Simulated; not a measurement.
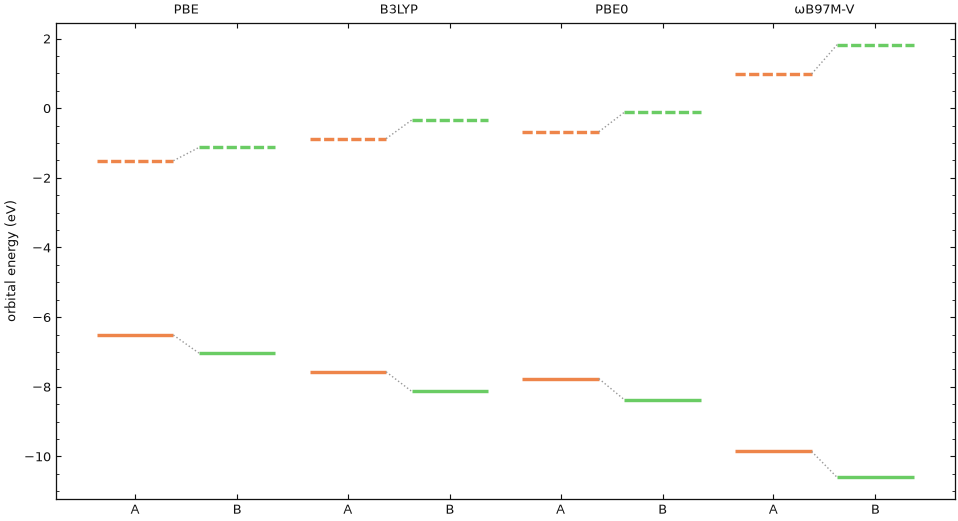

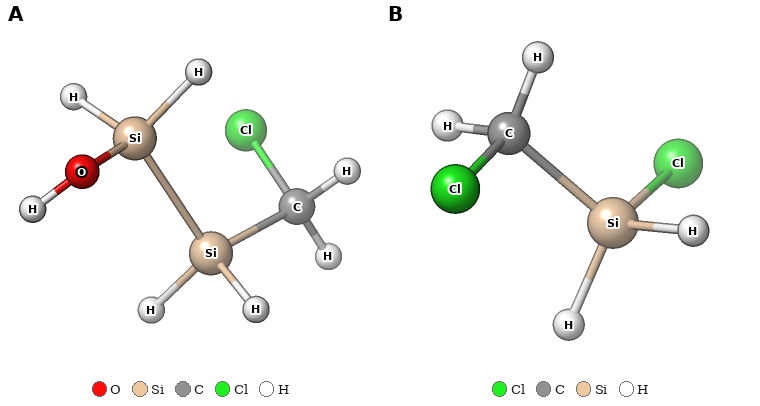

One change: A, CH₇ClOSi₂ (SMILES O[SiH2][SiH2]CCl), becomes B, CH₄Cl₂Si (SMILES ClC[SiH2]Cl). SiH₃O (bound through Si) on Si is replaced by Cl. HOMO (solid) and LUMO (dashed) computed in def2-TZVPP at PBE0-D4/def2-TZVP geometries, both minima by their frequencies, gas phase. Empty levels above zero depend strongly on the basis.

Q: What does the change do to HOMO and LUMO?

A: PBE: the HOMO falls by 0.52 eV, the LUMO rises by 0.38 eV, and the separation goes from 5.00 to 5.90 eV. B3LYP: the HOMO falls by 0.56 eV, the LUMO rises by 0.53 eV, and the separation goes from 6.70 to 7.79 eV. PBE0: the HOMO falls by 0.61 eV, the LUMO rises by 0.56 eV, and the separation goes from 7.09 to 8.26 eV. ωB97M-V: the HOMO falls by 0.75 eV, the LUMO rises by 0.84 eV, and the separation goes from 10.84 to 12.43 eV.

Q: Do the functionals agree on the effect?

A: They agree on the direction for both levels; the HOMO shift lies between −0.75 and −0.52 eV and the LUMO shift between 0.38 and 0.84 eV, while the separations themselves differ by up to 6.5 eV between functionals.

Note: one conformer of each flexible molecule.
